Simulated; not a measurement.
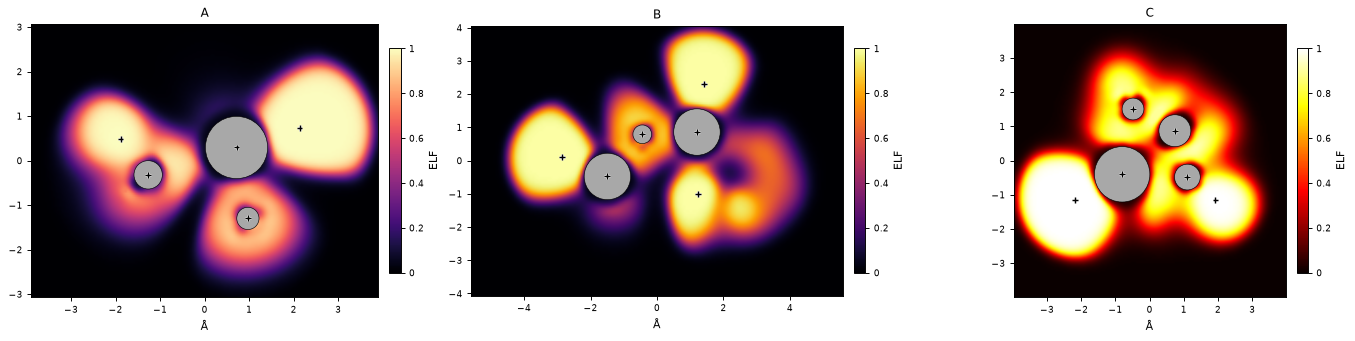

The electron localisation function of 3 systems, each on a plane through atoms (crosses mark nuclei in the plane; grey discs cover the cores).

Method: RKS PBE0-D4/def2-TZVPP.

System 1: ClF₂HSi···NH₃, the plane of atoms F4, Si1 and H5. The reactant side of a reaction path; geometry: PBE0-D4/def2-TZVP.

```yaml
atoms:
  - { symbol: Si, position_ang: [-0.4732, 0.1005, -0.8193] }
  - { symbol: Cl, position_ang: [1.4232, 0.7267, -1.4670] }
  - { symbol: F, position_ang: [-0.7475, -1.4794, -0.6415] }
  - { symbol: F, position_ang: [-1.3749, 1.1257, 0.0403] }
  - { symbol: H, position_ang: [-1.1564, 0.2758, -2.1181] }
  - { symbol: H, position_ang: [1.2185, -0.8280, 0.9415] }
  - { symbol: N, position_ang: [0.4642, -0.1544, 1.0172] }
  - { symbol: H, position_ang: [0.8512, 0.7239, 1.3446] }
  - { symbol: H, position_ang: [-0.2051, -0.4908, 1.7023] }
```

System 2: H₈OPSi₂···H, the plane of atoms O3, Si4 and H10. A transition-state structure; geometry: PBE0-D4/def2-TZVP.

```tsv
atom	x (Å)	y (Å)	z (Å)
Si	-0.7792	0.8600	0.0983
H	1.0173	0.3927	-0.1648
O	-0.9219	-0.4544	1.0838
Si	0.1965	-1.4959	1.6945
H	-2.2200	1.0977	-0.2041
H	-0.2368	2.1114	0.6881
H	1.3911	0.9727	-1.1857
P	0.1216	0.9881	-2.0329
H	1.2498	-0.7817	2.4620
H	-0.5301	-2.4184	2.6012
H	0.8381	-2.2824	0.6082
H	-0.4145	1.3874	-3.3182
H	0.2882	-0.3773	-2.3302
```

System 3: CH₃AlBN, the plane of atoms B1, Al4 and H6. Geometry: PBE0-D4/def2-TZVP.

```json
{"atom": "B", "x (Å)": "-0.8919", "y (Å)": "-0.2912", "z (Å)": "-0.2972"}
{"atom": "C", "x (Å)": "-0.2192", "y (Å)": "-1.3446", "z (Å)": "0.3471"}
{"atom": "N", "x (Å)": "-0.4703", "y (Å)": "0.9431", "z (Å)": "-0.7658"}
{"atom": "Al", "x (Å)": "1.0251", "y (Å)": "0.0895", "z (Å)": "0.1293"}
{"atom": "H", "x (Å)": "-0.2657", "y (Å)": "-2.3981", "z (Å)": "0.5468"}
{"atom": "H", "x (Å)": "2.4637", "y (Å)": "0.6711", "z (Å)": "0.3450"}
{"atom": "H", "x (Å)": "-0.9013", "y (Å)": "1.8115", "z (Å)": "-0.4853"}
```

**Match each panel to its system.**

Panel A is system 1, ClF₂HSi···NH₃: the plane holds Si, F, H and N. Si1···N7 (2.08 Å): the ELF peaks at about 0.95 between the atoms. Panel B is system 2, H₈OPSi₂···H: the plane holds Si, H and O. Si–O (1.65 Å): the ELF peaks at about 0.85 between the atoms: a polar covalent bond. Panel C is system 3, CH₃AlBN: the plane holds B, C, N, Al and H. B–N (1.39 Å): the ELF peaks at about 0.90 between the atoms: a short, strongly polar bond.

Timing: 3 timed runs behind this (PBE0-D4/def2-TZVPP; inputs of 7 to 13 atoms) took 2 to 4.2 s of wall time each, on 2 to 8 threads of Arm Neoverse N1 or Arm Neoverse V2. Launch command of the longest: `dft run in.yaml --threads 4 --pin off --events-out ev --progress --plain --max-ram 9574MiB`. The hosts were shared with other jobs. The program was a development build.
